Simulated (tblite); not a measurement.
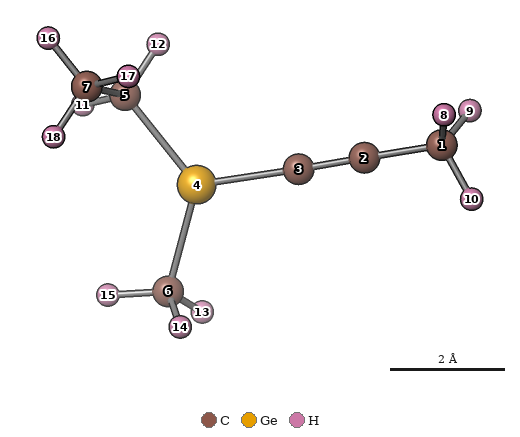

The structure as given in the input (ball-and-stick view, seen at a tilt; atoms are numbered from 1 in the order of the input). Sticks mark near contacts.

# Frequency calculation, with input and output: C₆H₁₁Ge (charge +1)

The run: frequency calculation of C₆H₁₁Ge, charge +1. Method and program: GFN2-xTB harmonic vibrations, gas phase (tblite 0.8.0).

### Log
```
mode    cm-1     km/mol
  1     -28.2      0.10
  2      11.9      0.19
  3      47.3      0.21
  4      62.2      1.00
  5      71.7      2.53
  6     117.2      1.61
  7     145.9      7.27
  8     203.7     29.23
  9     239.4      3.95
 10     247.8      9.79
 11     321.3      4.65
 12     337.9      0.67
 13     406.0     39.14
 14     500.6     29.65
 15     562.3     42.14
 16     707.3     38.84
 17     710.1     41.08
 18     773.2    105.86
 19     951.5      9.40
 20     975.5     23.52
 21     983.0     14.85
 22     992.1     11.26
 23    1032.0      5.39
 24    1090.7      0.17
 25    1189.1     17.90
 26    1192.9      4.15
 27    1257.3      7.24
 28    1362.6     54.55
 29    1371.2     10.05
 30    1378.0     12.83
 31    1382.8     10.33
 32    1392.3     21.64
 33    1393.6     20.40
 34    1411.5      3.72
 35    1470.4      6.75
 36    1474.1     14.63
 37    2224.2    712.26
 38    2937.8      3.56
 39    2941.7      3.42
 40    2975.2     19.34
 41    2978.0      1.69
 42    2993.1      0.56
 43    3006.1      1.00
 44    3012.7      2.93
 45    3018.4      1.39
 46    3019.0     12.00
 47    3021.0      9.40
 48    3037.2      0.49
ZPE 376.578  H(298)-E 410.797  G(298)-E 276.258 kJ/mol  S 451.25 J/(mol K)
```

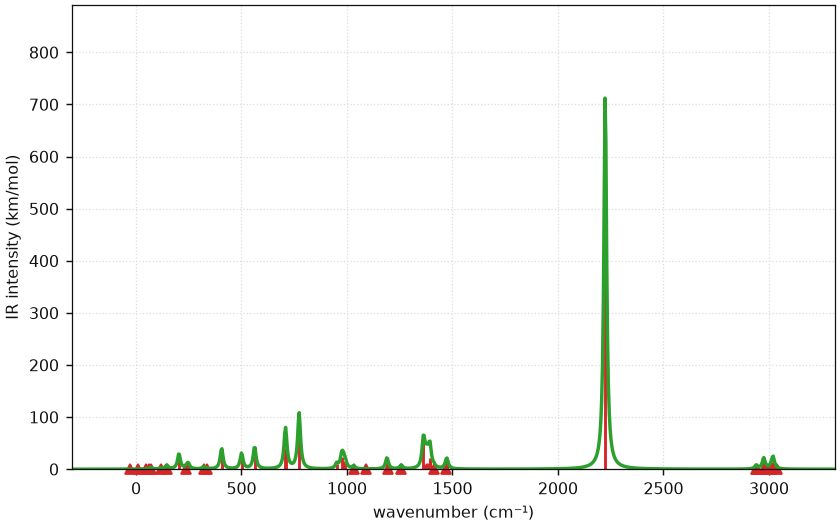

Harmonic infrared spectrum, unscaled: sticks (degenerate modes added up, dark ones marked on the axis) with a Lorentzian envelope of 16 cm⁻¹ full width, scaled to the tallest stick; imaginary modes are drawn at negative wavenumbers. 48 modes from 28i to 3037 cm⁻¹, 1 imaginary beyond 8i (28i cm⁻¹): not a clean minimum; so soft a mode can be a shallow saddle, an incomplete relaxation or noise of the force constants. The strongest line is at 2224 cm⁻¹ (712 km/mol).

This output came from the following input.

### Input file
```
{"job": {"kind": "ir", "xc": "GFN2-xTB", "basis": "xTB"}, "charge": 1, "multiplicity": 1}
C      3.943841     0.101705    -0.104382
C      2.534719    -0.049042     0.060296
C      1.335308    -0.176494     0.213528
Ge    -0.524929    -0.387620     0.407230
C     -1.712857     0.049616    -1.159473
C     -1.141767    -0.921877     2.215477
C     -2.133470     1.517949    -1.141856
H      4.164822     1.087707    -0.513049
H      4.314479    -0.654108    -0.797409
H      4.449917    -0.012409     0.853666
H     -2.586828    -0.603657    -1.095594
H     -1.158567    -0.183730    -2.072513
H     -0.708675    -1.889372     2.472165
H     -0.799145    -0.186366     2.944347
H     -2.229083    -0.987078     2.239320
H     -2.780482     1.708377    -1.995832
H     -1.271293     2.179388    -1.215763
H     -2.687528     1.766179    -0.237558
```

The first line tells a small driver script what to run in tblite; the rest is the geometry in Å.

Run as:
```bash
OMP_NUM_THREADS=1 python <driver script> task.json out
```

### Results in brief

- outcome: converged
- total energy: −540.8333 eV
- zero-point energy: 90.0040 kcal/mol
- hardware: 1 CPU thread, shared host
- wall time: 1.2 s
- peak memory: 0.64 GiB

Hardware used: one thread of Arm Neoverse N1. The machine was shared with other jobs.
